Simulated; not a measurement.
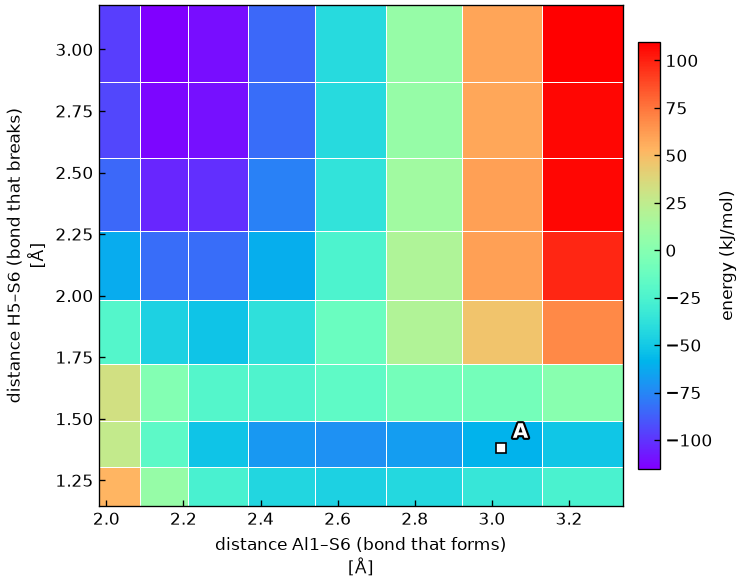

The reacting system CH₆AlFS (fragments CH₄AlF + H₂S where the first distance is long, CH₄AlFS + H₂ where the second is long). Coordinates scanned: (1) distance Al1–S6 (bond that forms); (2) distance H5–S6 (bond that breaks). Relaxed at each point: all other coordinates. The grid has 8 × 8 points. Points are written as (first, second). Energies: kJ/mol, counted from a guessed transition structure relaxed with its forming and breaking bonds held. Energies and slopes of some neighbouring points disagree (a jump in structure or state, or too coarse a mesh). The reference is spin-restricted, so regions where a bond is pulled apart into radicals lie too high. These are results of an electronic-structure code, RKS PBE0-D4/def2-SVP, not measurements.

Drawn: one coloured cell a grid point, the point A.

### Which way does the force act at A, and how strong is it?

A, at (3.024 Å, 1.382 Å), is not a stationary point. The computed force is 41 kJ/mol for each Å towards smaller values of the first coordinate and 74 kJ/mol for each Å towards smaller values of the second coordinate.

The run behind this (10 atoms in its input) took 24 min of wall time on one thread of Arm Neoverse V2. Launch command: `dft run input.yaml --threads 1 --pin off --max-ram 2560MiB --backend cpu --events-out ev --progress --plain --runs-dir out`. The host was shared, so the time is rough. The program was a development build.
